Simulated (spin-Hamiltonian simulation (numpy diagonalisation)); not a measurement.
# Cr³⁺: spin levels against field

Levels of a spin Hamiltonian for Cr³⁺ with the field along z. Spin S = 3/2; g = 1.9827, 1.9817 and 1.9831 along x, y and z; D = 11900 MHz; E = 1190 MHz.

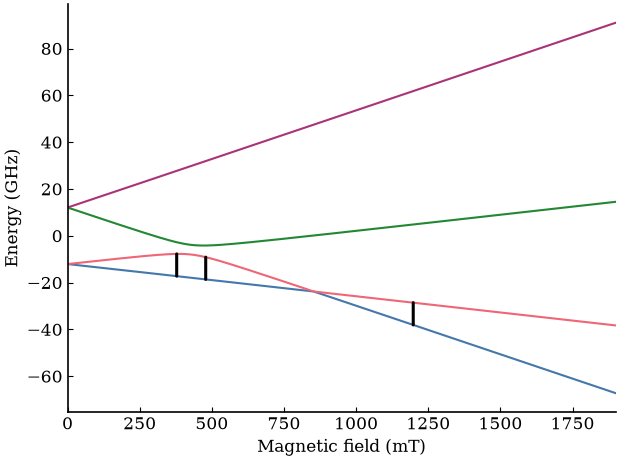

The diagram has 4 levels: 2S + 1 = 4 for the electron spin; the nucleus is left out. At zero field they fall into two groups, 24200 MHz apart. The splitting is the zero-field splitting of the electron spin. Short strokes mark the allowed transitions at 9.5 GHz: 378.1 mT, 478.7 mT and 1197.9 mT. Levels 1 and 2, counted from below, cross at 853 mT. Levels 2 and 3, counted from below, come closest at 429 mT, where 4120 MHz still part them.

Unless a measurement is named, the values are calculated.
